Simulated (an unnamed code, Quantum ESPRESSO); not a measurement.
# V(110), 5 layers: vacuum level and surface dipole, part 3 of 5

Aim: the work function of each face of V(110), 5 layers, and how it moves with functional, pseudopotentials and boundary condition.

Quantum ESPRESSO 7.5; plane-wave DFT, PBE, GBRV ultrasoft pseudopotentials; cross-check by the unnamed code with PAW datasets.

So far. Step 6 (Density by pp.x): The density integrates to 65.000 electrons, as the 65 of the input ask. Step 7 (Projections on atomic orbitals): The atomic orbitals miss 0.9 % of the occupied states; for empty states the projections can miss much more.

### Step 8. SCF with pw.x: open boundaries by the effective screening medium

Open boundaries by another road: assume_isolated = 'esm' with bc1, the slab centred on z = 0.

File esm.in:

```
&control
  prefix = 'esm'
  outdir = './out'
  pseudo_dir = './pseudo'
  calculation = 'scf'
  tprnfor = .true.
/
&system
  ibrav = 0
  nat = 5
  ntyp = 1
  ecutwfc = 40
  ecutrho = 200
  occupations = 'smearing'
  smearing = 'mv'
  degauss = 0.02
  assume_isolated = 'esm'
  esm_bc = 'bc1'
/
&electrons
  conv_thr = 1e-07
  mixing_beta = 0.4
  electron_maxstep = 120
  mixing_mode = 'local-TF'
/
ATOMIC_SPECIES
  V   50.9415  v_pbe_v1.4.uspp.F.UPF
CELL_PARAMETERS angstrom
  2.13546247918337 -1.51000000000000 0.00000000000000
  2.13546247918337 1.51000000000000 0.00000000000000
  0.00000000000000 0.00000000000000 24.54184991673349
ATOMIC_POSITIONS crystal
  V   0.000000000000 0.000000000000 -0.165409254500
  V   0.500000000000 0.500000000000 -0.085313204600
  V   0.000000000000 0.000000000000 -0.000000000000
  V   0.500000000000 0.500000000000 0.085313204600
  V   0.000000000000 0.000000000000 0.165409254500
K_POINTS automatic
  12 12 1 0 0 0
```

Command:

```console
> OMP_NUM_THREADS=1 mpirun -n 4 pw.x -nk 4 -in esm.in > esm.out
```

The log of the run:

```text
[banner, memory and clock lines left out]
Program PWSCF v.7.5 starts
[citation notice left out]

[...]
Message from routine setup:
[...]
bravais-lattice index     =            0
     lattice parameter (alat)  =       4.9424  a.u.
     unit-cell volume          =    1068.0775 (a.u.)^3
     number of atoms/cell      =            5
     number of atomic types    =            1
     number of electrons       =        65.00
     number of Kohn-Sham states=           40
     kinetic-energy cutoff     =      40.0000  Ry
     charge density cutoff     =     200.0000  Ry
     scf convergence threshold =      1.0E-07
     mixing beta               =       0.4000
     number of iterations used =            8  local-TF  mixing
     Exchange-correlation=  SLA  PW   PBX  PBC
                           (   1   4   3   4   0   0   0)

     Effective Screening Medium Method
     Boundary Conditions: Vacuum-Slab-Vacuum
     total charge in unit cell        =   0.0000
     grid points for fit at edges     =        4

[...]
PseudoPot. # 1 for V  read from file:
     ./pseudo/v_pbe_v1.4.uspp.F.UPF
     Pseudo is Ultrasoft + core correction, Zval = 13.0
     Generated by new atomic code, or converted to UPF format
     Using radial grid of  853 points,  6 beta functions with:
                l(1) =   0
                l(2) =   0
                l(3) =   1
                l(4) =   1
                l(5) =   2
                l(6) =   2
     Q(r) pseudized with  8 coefficients,  rinner =    1.100   1.100   1.100
                                                       1.100   1.100

     atomic species   valence    mass     pseudopotential
     V                13.00    50.94150     V ( 1.00)

      8 Sym. Ops., with inversion, found

[...]
number of k points=    43  Marzari-Vanderbilt smearing, width (Ry)=  0.0200
[...]
Dense  grid:    50951 G-vectors     FFT dimensions: (  24,  24, 216)

     Smooth grid:    36277 G-vectors     FFT dimensions: (  20,  20, 192)

     Check: negative core charge=   -0.000004

     Initial potential from superposition of free atoms

     starting charge      64.9939, renormalised to      65.0000

     negative rho (up, down):  6.210E-03 0.000E+00
     Starting wfcs are   50 randomized atomic wfcs

     Self-consistent Calculation

     iteration #  1     ecut=    40.00 Ry     beta= 0.40
     Davidson diagonalization with overlap
     ethr =  1.00E-02,  avg # of iterations =  2.4

     negative rho (up, down):  6.374E-03 0.000E+00

     total energy              =    -724.70245160 Ry
     estimated scf accuracy    <       6.18028860 Ry

     iteration #  2     ecut=    40.00 Ry     beta= 0.40
[...]
negative rho (up, down):  6.527E-03 0.000E+00

[...]
total energy              =    -724.94842237 Ry
     estimated scf accuracy    <       0.33170043 Ry

     iteration #  3     ecut=    40.00 Ry     beta= 0.40
[...]
c_bands:  1 eigenvalues not converged
[...]
negative rho (up, down):  6.438E-03 0.000E+00

[...]
total energy              =    -725.44500517 Ry
     estimated scf accuracy    <       1.17326193 Ry

     iteration #  4     ecut=    40.00 Ry     beta= 0.40
[...]
negative rho (up, down):  8.708E-03 0.000E+00

[...]
total energy              =    -725.18147049 Ry
     estimated scf accuracy    <       1.29081893 Ry

     iteration #  5     ecut=    40.00 Ry     beta= 0.40
[...]
negative rho (up, down):  1.049E-02 0.000E+00

[...]
total energy              =    -725.11911872 Ry
     estimated scf accuracy    <       1.13253083 Ry

     iteration #  6     ecut=    40.00 Ry     beta= 0.40
[...]
negative rho (up, down):  6.691E-03 0.000E+00

[...]
total energy              =    -725.15978582 Ry
     estimated scf accuracy    <       0.21355526 Ry

[...]
iteration # 27     ecut=    40.00 Ry     beta= 0.40
[...]
c_bands:  1 eigenvalues not converged
     c_bands:  1 eigenvalues not converged
     c_bands:  1 eigenvalues not converged
     c_bands:  1 eigenvalues not converged
[...]
negative rho (up, down):  8.810E-03 0.000E+00

[...]
total energy              =    -725.22870204 Ry
     estimated scf accuracy    <       0.00000850 Ry

     iteration # 28     ecut=    40.00 Ry     beta= 0.40
[...]
negative rho (up, down):  8.730E-03 0.000E+00

[...]
total energy              =    -725.22865140 Ry
     estimated scf accuracy    <       0.00000314 Ry

     iteration # 29     ecut=    40.00 Ry     beta= 0.40
[...]
negative rho (up, down):  8.736E-03 0.000E+00

[...]
total energy              =    -725.22863706 Ry
     estimated scf accuracy    <       0.00000088 Ry

     iteration # 30     ecut=    40.00 Ry     beta= 0.40
[...]
negative rho (up, down):  8.739E-03 0.000E+00

[...]
End of self-consistent calculation

          k = 0.0000 0.0000 0.0000 (  4497 PWs)   bands (ev):

   -68.5724 -68.5682 -68.4289 -68.3324 -68.2841 -42.7373 -42.6485 -42.3534
   -42.1641 -42.1521 -42.0049 -41.9919 -41.9622 -41.9622 -41.8499 -41.8328
   -41.8326 -41.8204 -41.7977 -41.7856 -11.0700 -10.2801  -9.1178  -8.2972
    -8.0173  -5.9568  -5.7861  -5.2263  -5.1037  -5.0522  -4.6787  -4.4439
    -4.3927  -4.3624  -4.3433  -3.9635  -3.7771  -3.0827  -2.8291  -2.7846

          k = 0.0510 0.0722 0.0000 (  4503 PWs)   bands (ev):

   -68.5641 -68.5603 -68.4218 -68.3281 -68.2813 -42.7209 -42.6420 -42.3714
   -42.1972 -42.1622 -42.0550 -41.9853 -41.9829 -41.9573 -41.8848 -41.8573
   -41.8476 -41.8223 -41.8082 -41.7948 -10.8668 -10.0858  -8.9331  -8.1150
    -7.8483  -5.9357  -5.7780  -5.2313  -5.1754  -5.1078  -4.6935  -4.5861
    -4.4916  -4.2806  -4.2773  -4.0556  -3.7619  -3.5555  -2.8771  -2.8750

[...]
the Fermi energy is    -4.7372 ev

!    total energy              =    -725.22862673 Ry
     estimated scf accuracy    <       0.00000008 Ry
     smearing contrib. (-TS)   =       0.00286749 Ry
     internal energy E=F+TS    =    -725.23149423 Ry

     The total energy is F=E-TS. E is the sum of the following terms:
     one-electron contribution =   14411.77024971 Ry
     hartree contribution      =   -7226.12361735 Ry
     xc contribution           =     -98.11779519 Ry
     ewald contribution        =   -7812.76033139 Ry

     convergence has been achieved in  30 iterations

     negative rho (up, down):  8.739E-03 0.000E+00

     Forces acting on atoms (cartesian axes, Ry/au):

     atom    1 type  1   force =     0.00000000    0.00000000   -0.00013920
     atom    2 type  1   force =     0.00000000    0.00000000   -0.00004935
     atom    3 type  1   force =     0.00000000    0.00000000    0.00000000
     atom    4 type  1   force =     0.00000000    0.00000000    0.00004935
     atom    5 type  1   force =     0.00000000    0.00000000    0.00013920

     Total force =     0.000209     Total SCF correction =     0.000696
     SCF correction compared to forces is large: reduce conv_thr to get better values

[...]
```

This step gave:

```
Fermi energy                                                   : -4.737 eV
vacuum line at the lower end of the cell, over the Fermi level : 4.737 eV
vacuum line at the upper end of the cell, over the Fermi level : 4.737 eV
```

The potential energy, planar mean oscillates, so the rows of the table below give means over windows of 2.05 Å about each position, cut where the curve ends. Its maxima inside the range that stand out by 2 % of the span (Å: eV): -3.1: -2.50, -1.0: -1.38, 1.0: -1.38, 3.1: -2.50. Its minima: -4.1: -20.9, -2.0: -20.5, 0.0: -20.6, 2.0: -20.5, 4.1: -20.9.

Electrostatic potential energy of an electron; zero at the Fermi level. The potential energy, planar mean by z; means over each step:

| z (Å) | potential energy, planar mean (eV) |
| --- | --- |
| -11.24 | 4.74 |
| -9.20 | 4.74 |
| -7.15 | 4.63 |
| -5.10 | -3.80 |
| -3.05 | -11.5 |
| -1.00 | -10.0 |
| 1.05 | -10.0 |
| 3.10 | -11.5 |
| 5.15 | -3.08 |
| 7.20 | 4.65 |
| 9.25 | 4.74 |
| 11.30 | 4.74 |

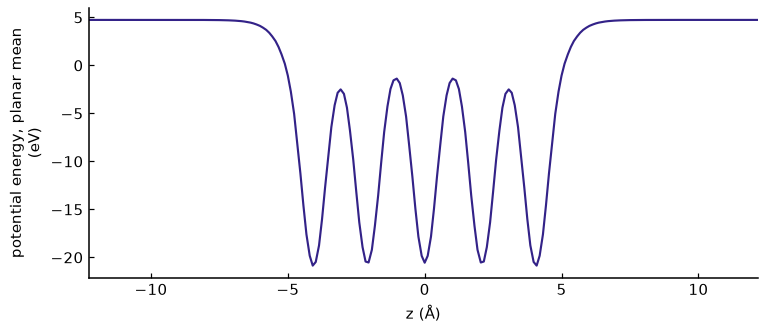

Potential energy, planar mean, plotted against z.

The vacuum levels are read from the outermost 0.7 Å of the cell on either side.

The run needed 30 iterations to bring the estimated error under 1e-07 Ry.

The upper level is 4.737 eV against 4.736 eV from the periodic run.

### Step 9. SCF with pw.x: LDA, GBRV ultrasoft

Next, another level on the same atoms.

Level of this step: plane-wave DFT, LDA, GBRV ultrasoft pseudopotentials (Quantum ESPRESSO 7.5).

File gbrv-lda.in:

```
&control
  prefix = 'gbrv-lda'
  outdir = './out'
  pseudo_dir = './pseudo'
  calculation = 'scf'
  tprnfor = .true.
/
&system
  ibrav = 0
  nat = 5
  ntyp = 1
  ecutwfc = 40
  ecutrho = 200
  occupations = 'smearing'
  smearing = 'mv'
  degauss = 0.02
/
&electrons
  conv_thr = 1e-07
  mixing_beta = 0.4
  electron_maxstep = 120
  mixing_mode = 'local-TF'
/
ATOMIC_SPECIES
  V   50.9415  v_lda_v1.4.uspp.F.UPF
CELL_PARAMETERS angstrom
  2.13546247918337 -1.51000000000000 0.00000000000000
  2.13546247918337 1.51000000000000 0.00000000000000
  0.00000000000000 0.00000000000000 24.54184991673349
ATOMIC_POSITIONS crystal
  V   0.000000000000 0.000000000000 0.334590745500
  V   0.500000000000 0.500000000000 0.414686795400
  V   0.000000000000 0.000000000000 0.500000000000
  V   0.500000000000 0.500000000000 0.585313204600
  V   0.000000000000 0.000000000000 0.665409254500
K_POINTS automatic
  12 12 1 0 0 0
```

Command:

```console
> OMP_NUM_THREADS=1 mpirun -n 4 pw.x -nk 4 -in gbrv-lda.in > gbrv-lda.out
```

The log of the run:

```text
[banner, memory and clock lines left out]
Program PWSCF v.7.5 starts
[citation notice left out]

[...]
Message from routine setup:
[...]
bravais-lattice index     =            0
     lattice parameter (alat)  =       4.9424  a.u.
     unit-cell volume          =    1068.0775 (a.u.)^3
     number of atoms/cell      =            5
     number of atomic types    =            1
     number of electrons       =        65.00
     number of Kohn-Sham states=           40
     kinetic-energy cutoff     =      40.0000  Ry
     charge density cutoff     =     200.0000  Ry
     scf convergence threshold =      1.0E-07
     mixing beta               =       0.4000
     number of iterations used =            8  local-TF  mixing
     Exchange-correlation=  SLA  PZ   NOGX NOGC
                           (   1   1   0   0   0   0   0)

[...]
PseudoPot. # 1 for V  read from file:
     ./pseudo/v_lda_v1.4.uspp.F.UPF
     Pseudo is Ultrasoft + core correction, Zval = 13.0
     Generated by new atomic code, or converted to UPF format
     Using radial grid of  853 points,  6 beta functions with:
                l(1) =   0
                l(2) =   0
                l(3) =   1
                l(4) =   1
                l(5) =   2
                l(6) =   2
     Q(r) pseudized with  8 coefficients,  rinner =    1.100   1.100   1.100
                                                       1.100   1.100

     atomic species   valence    mass     pseudopotential
     V                13.00    50.94150     V ( 1.00)

      8 Sym. Ops., with inversion, found

[...]
number of k points=    43  Marzari-Vanderbilt smearing, width (Ry)=  0.0200
[...]
Dense  grid:    50951 G-vectors     FFT dimensions: (  24,  24, 216)

     Smooth grid:    36277 G-vectors     FFT dimensions: (  20,  20, 192)

     Check: negative core charge=   -0.000004

     Initial potential from superposition of free atoms

     starting charge      64.9949, renormalised to      65.0000

     negative rho (up, down):  3.414E-03 0.000E+00
     Starting wfcs are   50 randomized atomic wfcs

     Self-consistent Calculation

     iteration #  1     ecut=    40.00 Ry     beta= 0.40
     Davidson diagonalization with overlap
     ethr =  1.00E-02,  avg # of iterations =  2.7

     negative rho (up, down):  4.073E-03 0.000E+00

     total energy              =    -725.19248016 Ry
     estimated scf accuracy    <       8.36077459 Ry

     iteration #  2     ecut=    40.00 Ry     beta= 0.40
[...]
negative rho (up, down):  4.616E-03 0.000E+00

[...]
total energy              =    -725.26176892 Ry
     estimated scf accuracy    <       0.70645294 Ry

     iteration #  3     ecut=    40.00 Ry     beta= 0.40
[...]
negative rho (up, down):  5.879E-03 0.000E+00

[...]
total energy              =    -725.14636312 Ry
     estimated scf accuracy    <       1.14035194 Ry

     iteration #  4     ecut=    40.00 Ry     beta= 0.40
[...]
negative rho (up, down):  5.527E-03 0.000E+00

[...]
total energy              =    -725.23666664 Ry
     estimated scf accuracy    <       0.39607531 Ry

     iteration #  5     ecut=    40.00 Ry     beta= 0.40
[...]
negative rho (up, down):  4.412E-03 0.000E+00

[...]
total energy              =    -725.22796013 Ry
     estimated scf accuracy    <       0.05234953 Ry

     iteration #  6     ecut=    40.00 Ry     beta= 0.40
[...]
negative rho (up, down):  4.618E-03 0.000E+00

[...]
total energy              =    -725.24254854 Ry
     estimated scf accuracy    <       0.73778829 Ry

[...]
iteration # 16     ecut=    40.00 Ry     beta= 0.40
[...]
negative rho (up, down):  5.719E-03 0.000E+00

[...]
total energy              =    -725.22638429 Ry
     estimated scf accuracy    <       0.00001481 Ry

     iteration # 17     ecut=    40.00 Ry     beta= 0.40
[...]
negative rho (up, down):  5.405E-03 0.000E+00

[...]
total energy              =    -725.22638631 Ry
     estimated scf accuracy    <       0.00000284 Ry

     iteration # 18     ecut=    40.00 Ry     beta= 0.40
[...]
negative rho (up, down):  5.342E-03 0.000E+00

[...]
total energy              =    -725.22638759 Ry
     estimated scf accuracy    <       0.00000076 Ry

     iteration # 19     ecut=    40.00 Ry     beta= 0.40
[...]
negative rho (up, down):  5.335E-03 0.000E+00

[...]
End of self-consistent calculation

          k = 0.0000 0.0000 0.0000 (  4497 PWs)   bands (ev):

   -58.9626 -58.9580 -58.8137 -58.7161 -58.6642 -33.4645 -33.3710 -33.0674
   -32.8794 -32.8672 -32.7152 -32.7010 -32.6649 -32.6649 -32.5583 -32.5369
   -32.5367 -32.5253 -32.5013 -32.4909  -2.0267  -1.2414  -0.0909   0.7067
     0.9648   3.0003   3.1719   3.7317   3.8759   3.9158   4.2779   4.5198
     4.5692   4.6072   4.6121   5.0073   5.2381   5.9511   6.1456   6.1650

          k = 0.0510 0.0722 0.0000 (  4503 PWs)   bands (ev):

   -58.9538 -58.9497 -58.8063 -58.7117 -58.6613 -33.4477 -33.3644 -33.0864
   -32.9133 -32.8770 -32.7652 -32.6889 -32.6864 -32.6669 -32.5927 -32.5622
   -32.5527 -32.5270 -32.5135 -32.4997  -1.8230  -1.0466   0.0944   0.8896
     1.1344   3.0232   3.1817   3.7281   3.8037   3.8588   4.2648   4.3797
     4.4723   4.6812   4.6873   4.9453   5.2077   5.4689   6.0756   6.0784

[...]
the Fermi energy is     4.2430 ev

!    total energy              =    -725.22638771 Ry
     estimated scf accuracy    <       0.00000003 Ry
     smearing contrib. (-TS)   =       0.00273425 Ry
     internal energy E=F+TS    =    -725.22912196 Ry

     The total energy is F=E-TS. E is the sum of the following terms:
     one-electron contribution =   -6416.08961710 Ry
     hartree contribution      =    3209.40553057 Ry
     xc contribution           =     -96.89979577 Ry
     ewald contribution        =    2578.35476034 Ry

     convergence has been achieved in  19 iterations

     negative rho (up, down):  5.335E-03 0.000E+00

     Forces acting on atoms (cartesian axes, Ry/au):

     atom    1 type  1   force =     0.00000000    0.00000000    0.02338222
     atom    2 type  1   force =     0.00000000    0.00000000   -0.00306608
     atom    3 type  1   force =     0.00000000    0.00000000    0.00000000
     atom    4 type  1   force =     0.00000000    0.00000000    0.00306608
     atom    5 type  1   force =     0.00000000    0.00000000   -0.02338222

     Total force =     0.033351     Total SCF correction =     0.000993

[...]
```

This step gave:

* free energy: -9867.2077 eV
* Fermi energy: 4.243 eV

### Step 10. Potential by pp.x

File gbrv-lda.pot.in:

```
&inputpp
  prefix = 'gbrv-lda'
  outdir = './out'
  filplot = 'gbrv-lda.pot.dat'
  plot_num = 11
/
```

Command:

```console
> OMP_NUM_THREADS=1 mpirun -n 4 pp.x -in gbrv-lda.pot.in > gbrv-lda.pot.out
```

Hardware: 4 MPI ranks.

This step gave:

- work function of the upper face: 4.964 eV
- slope of the potential above: 4.76e-4 eV/Å
- upper vacuum line continued to the top atoms, over the Fermi level: 4.961 eV
- work function of the lower face: 4.964 eV
- slope of the potential below: -3.30e-4 eV/Å
- lower vacuum line continued to the bottom atoms, over the Fermi level: 4.962 eV

The upper face goes from 4.736 eV (PBE, GBRV) to 4.964 eV, a change of +0.228 eV.

(Part 3 of 5 ends here.)

[Logs are printed without paths, hosts, clocks, repeated set-up lines and the standing remarks that a program may print on its own settings, such as how far it seeks lower states.]

[Hosts, paths, dates, database ids (printed as entryN), source tags and the programs' standing remarks are cut or masked in the printed files.]

[Maps of the electrostatic potential energy from the unnamed code leave out the sawtooth potential of an applied field or a dipole correction, so their vacuum need not be flat; planar profiles and work functions include it.]
